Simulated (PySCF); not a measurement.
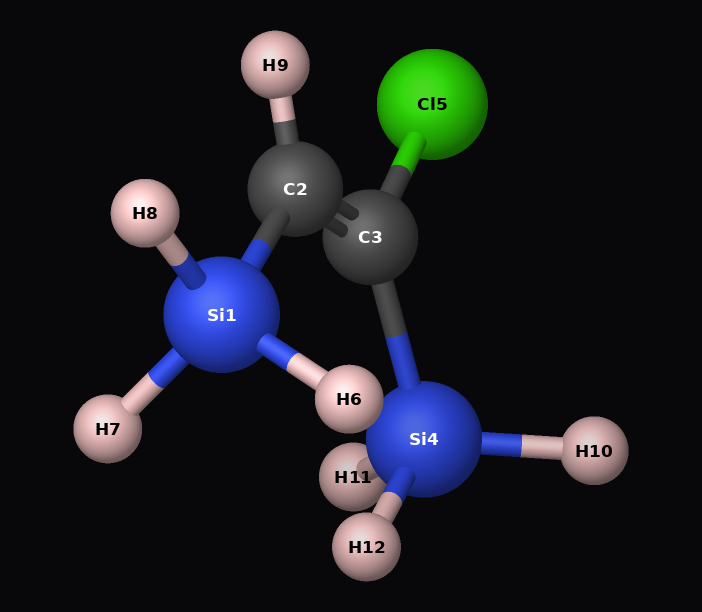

The geometry was computed by an optimisation with PBE0-D3(BJ)/def2-SVP. No frequency run is at hand to confirm it as a minimum. Method: B3LYP/pcJ-1 indirect spin-spin coupling, non-relativistic, gas phase (PySCF 2.14.0). Isotopes: 13C, 1H, 29Si.

Give the spin–spin coupling constants of these pairs, with the number of bonds between them: Si1/H6, Si1/H7, Si1/H8, C3/Si4, Si4/H11, Si1/C3, Si4/H9.

| pair | bonds apart | J (Hz) |
| --- | --- | --- |
| Si1, H6 | 1 | −223.1 |
| Si1, H7 | 1 | −223.4 |
| Si1, H8 | 1 | −216.5 |
| C3, Si4 | 1 | −76.8 |
| Si4, H11 | 1 | −232.5 |
| Si1, C3 | 2 | −9.6 |
| Si4, H9 | 3 | −15.2 |

Cost: the B3LYP/pcJ-1 indirect spin-spin coupling run behind this (12 atoms in its input) took 62 s (wall time) on one thread of Arm Neoverse V1, with a peak memory of 0.98 GiB. The host was shared with other jobs, which can slow a run.
